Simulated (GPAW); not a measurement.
# Deformation density of SrNbO₃

SrNbO₃, cubic, space group Pm3̄m (No. 221), a = 4.060 Å. Plotted is the PBE density from GPAW (a 550 eV cutoff and 5 × 5 × 5 k-points) minus the superposed densities of free spherical atoms, in a plane that holds the shortest Nb–O distance. The geometry is the one relaxed with PBE. Orange marks more electrons than in the free atoms, purple fewer; grey discs hide the 0.65 Å about each nucleus in or near the plane.

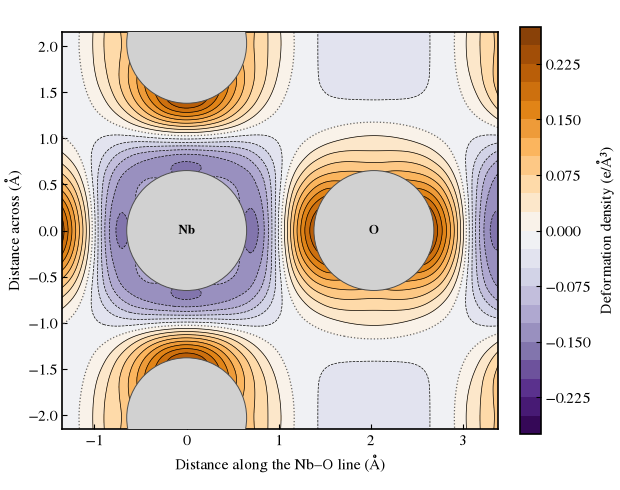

Nb and O are 2.03 Å apart. Halfway between them the deformation density is −0.009 e/Å³. In this plane O sits in a shell of extra electrons and Nb in one of missing electrons. Summed over the region nearest to each atom, the charges are O −0.34 e, Sr +0.31 e and Nb +0.70 e (positive: electrons lost). Charges counted in this way are much smaller than oxidation numbers. In the whole cell, more than half an ångström from the nuclei, the deformation density runs from −0.185 to 0.276 e/Å³.

Unless a measurement is named, the values are calculated.

The run (GPAW, SCF and density, PBE, SrNbO3, 5 atoms, k-mesh 5×5×5, cutoff 550 eV) took 8.2 s on 4 MPI ranks of AMD EPYC 9R14 (Zen 4), shared host.
